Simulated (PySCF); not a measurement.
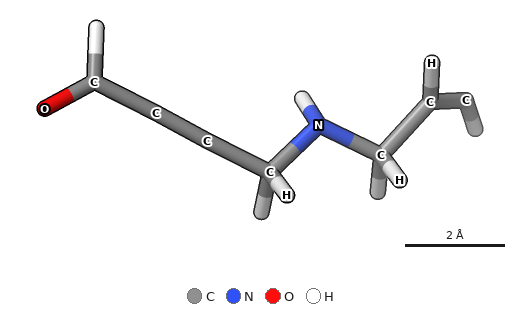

**Figure 1.** The input geometry (stick view, seen at a tilt). Bond lengths as drawn: C–C 1.21 to 1.53 Å, C–H 1.06 to 1.11 Å, C–N 1.45 Å, C–O 1.20 Å and H–N 1.02 Å.

## C7H8NO: EPR calculation

The run: EPR calculation of C7H8NO, multiplicity 2. Method and program: UKS B3LYP, pcH-1 on C H N O, non-relativistic, mean-field spin-orbit, GIAO (PySCF 2.14.0).

It belongs to a series of runs on one base structure; here: H removed from sp2 C.

The program's output:
```
UKS, coarse grid
  cycle   1  E = -401.19825356  |g| = 6.30e-01
  cycle   2  E = -400.61458776  |g| = 1.35e+00
  cycle   3  E = -401.34638207  |g| = 1.75e-01
  cycle   4  E = -401.35912394  |g| = 7.78e-02
  cycle   5  E = -401.36133529  |g| = 3.81e-02
  cycle   6  E = -401.36197420  |g| = 1.32e-02
  cycle   7  E = -401.36206447  |g| = 4.71e-03
  cycle   8  E = -401.36208126  |g| = 2.13e-03
  cycle   9  E = -401.36208832  |g| = 1.43e-03
  cycle  10  E = -401.36209112  |g| = 6.29e-04
UKS, final grid
  cycle   1  E = -401.36210660  |g| = 9.68e-04
  cycle   2  E = -401.36210557  |g| = 1.90e-03
  cycle   3  E = -401.36210716  |g| = 2.40e-04
  cycle   4  E = -401.36210720  |g| = 1.25e-04
  cycle   5  E = -401.36210724  |g| = 1.02e-04
  cycle   6  E = -401.36210725  |g| = 2.95e-05
E = -401.36210725 Eh   <S^2> = 0.7588 (exact 0.7500)
g shifts (ppm)      1          2          3
  rmc          -149       -149       -149
  gc             34          6        -65
  oz_so        -448         17        570
  total        -562       -126        356
hyperfine (MHz)  atom isotope    a_iso     a_fc   dipolar eigenvalues
    0   13C     315.69     315.69    -82.18    -60.59    142.77
    1   13C     -14.07     -14.07    -19.00      2.55     16.45
    2   13C      92.74      92.74     -8.55     -7.89     16.44
    3   14N      -2.05      -2.05     -0.18     -0.17      0.35
    4   13C       5.13       5.13     -0.39     -0.32      0.71
    5   13C       1.79       1.79     -0.18     -0.11      0.29
    6   13C       0.27       0.27     -0.13      0.03      0.10
    7   13C      -0.01      -0.01     -0.04     -0.03      0.07
    8   17O      -0.00      -0.00     -0.04      0.01      0.03
    9    1H      34.64      34.64    -32.80     -6.75     39.55
   10    1H     117.39     117.39     -6.45     -5.30     11.75
   11    1H      -7.30      -7.30     -4.12     -1.83      5.94
   12    1H      -6.39      -6.39     -6.13     -1.37      7.50
   13    1H       1.43       1.43     -1.73     -1.22      2.95
   14    1H       0.13       0.13     -0.77     -0.62      1.38
   15    1H       0.10       0.10     -0.76     -0.62      1.38
   16    1H       0.06       0.06     -0.15     -0.14      0.29
```

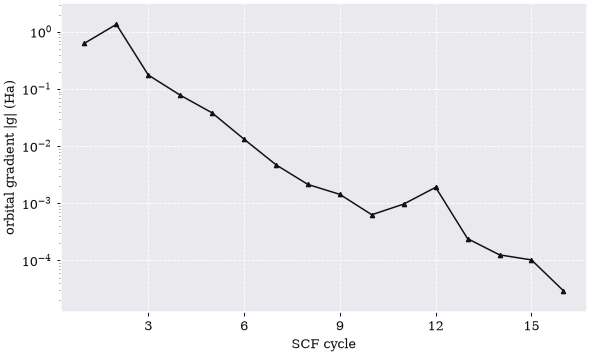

**Figure 2.** Convergence of the self-consistent field: orbital gradient |g| against the SCF cycle. All cycles printed in the log are drawn one after another.

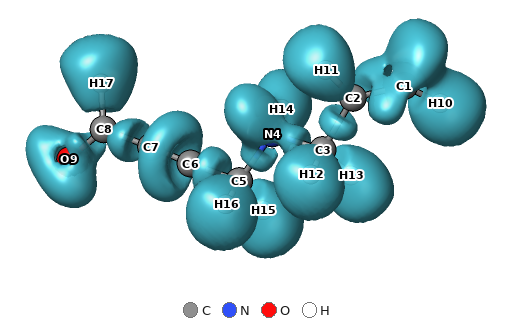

**Figure 3.** Isosurface of the electron localisation function at 0.75 (cyan), seen at a tilt. Core shells and regions of very low density are left out. Values along some short contacts: C–O (1.20 Å): the ELF peaks at about 0.85 between the atoms (a multiple bond by its length, whose ELF region spreads away from the axis). C–C (1.21 Å): the ELF peaks at about 0.85 between the atoms; a double or triple bond.

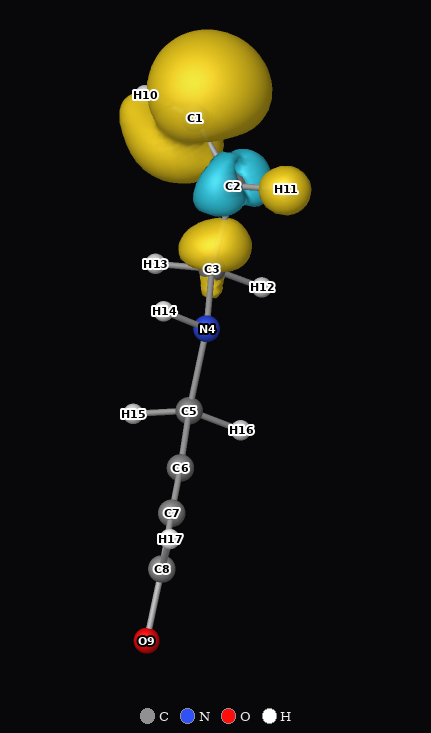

**Figure 4.** Isosurfaces of the spin density (α minus β) at +0.03 (yellow) and −0.03 e/Å³ (cyan), seen at an oblique angle. The unpaired spin (1 electron) lies mostly on C1 (about 0.8), in electrons by Hirshfeld's partition.

The run was set up as follows.

Input file:
```
{"job": {"kind": "epr", "basis": "pcH-1"}, "charge": 0, "multiplicity": 2}
C     -2.516886    -1.349994     2.736077
C     -2.265776    -0.584425     1.730652
C     -1.535103    -0.983155     0.452257
N     -0.472269    -0.033265     0.201289
C      0.252667    -0.305236    -1.029187
C      1.343911     0.621574    -1.216647
C      2.262483     1.396690    -1.317733
C      3.349892     2.301794    -1.484316
O      4.124625     2.307154    -2.404426
H     -2.379793    -2.360549     3.042027
H     -2.554007     0.460119     1.725869
H     -2.244086    -0.926091    -0.381911
H     -1.181303    -2.025249     0.536451
H      0.169273    -0.010954     0.989236
H      0.664769    -1.333135    -1.070719
H     -0.447429    -0.194830    -1.867132
H      3.422036     3.031581    -0.651698
```

The first line tells a small driver script what to run in PySCF; the rest is the geometry in Å.

Command:
```bash
OMP_NUM_THREADS=1 python <driver script> task.json out
```

Results in brief:

| quantity | value |
| --- | --- |
| outcome | converged |
| total energy | −401.362107 hartree |
| ⟨S²⟩ | 0.759 |
| isotropic g | 2.0022 |
| hardware | 1 CPU thread, shared host |
| wall time | 83 s |
| peak memory | 1.1 GiB |

Hardware: one thread of Arm Neoverse V2. The machine was shared with other jobs.
